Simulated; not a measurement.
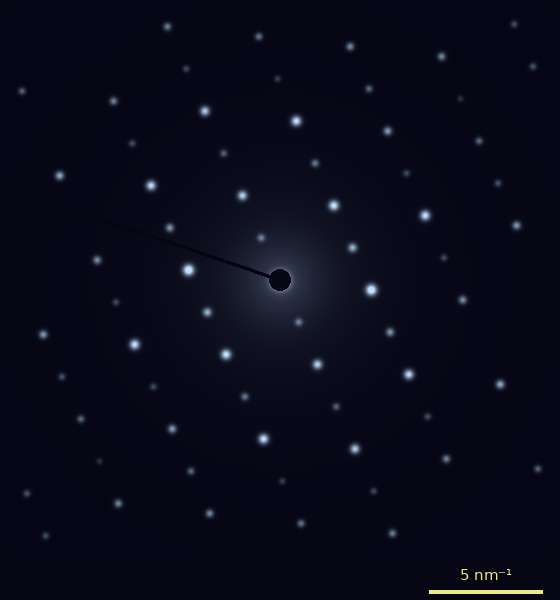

Computed electron diffraction pattern, 80 kV, single scattering only, B = 0.5 Å².

Phase: YbNi2S2, space group C2/m (No. 12), a = 10.491 Å, b = 3.989 Å, c = 3.989 Å, β = 112.35°. Structure: the end point of a relaxation with the program, DFT, PAW plane waves, pbe+U, spin-orbit; the starting structure was generated, so it need not be a known form of this composition.

```
Yb S Ni
1.0
    10.49085    0.00000    0.00000
     0.00000    3.98869    0.00000
    -1.51653    0.00000    3.68915
Yb S Ni
2 4 4
Direct
  0.00000 0.50000 0.00000
  0.50000 0.00000 0.00000
  0.35646 0.50000 0.30913
  0.14354 0.00000 0.69087
  0.85646 0.00000 0.30913
  0.64354 0.50000 0.69087
  0.25486 0.00000 0.30043
  0.24514 0.50000 0.69957
  0.75486 0.50000 0.30043
  0.74514 0.00000 0.69957
```

> Determine the zone axis from the geometry of the pattern.

The spots form a rectangular net whose two shortest vectors correspond to d = 4.85 Å and 2.82 Å, 90.0° apart. They index as 2 0 0 and 1 1 -1, so the zone axis is [011] (or an equivalent direction of <011>).

> Which reflections of this zone are missing, and why?

The lattice centring (C) removes all reflections that break h + k = 2n; reflections such as 8 2 -2 are allowed by the space group alone, but for these atoms absent or too weak to see.

> List the strongest reflections.

Strongest reflections with d > 0.86 Å, one of each family (|F|² from tabulated Gaussian fits of the electron scattering factors, times a small damping for the curvature of the Ewald sphere):

```tsv
hkl	d (Å)	I (strongest = 100)
3 1 -1	2.438	100
1 -1 1	2.438	54
5 -1 1	1.403	53
2 2 -2	1.410	51
7 1 -1	1.403	45
4 0 0	2.426	35
```

Run time: the run behind this (5 atoms in its input) took 33 min of wall time on 2 threads of Arm Neoverse V2. Command: `dft run input.yaml --threads 2 --pin off --max-ram 3584MiB --backend cpu --events-out ev --progress --plain --runs-dir out`. The host was shared with other jobs. The program was a development build.
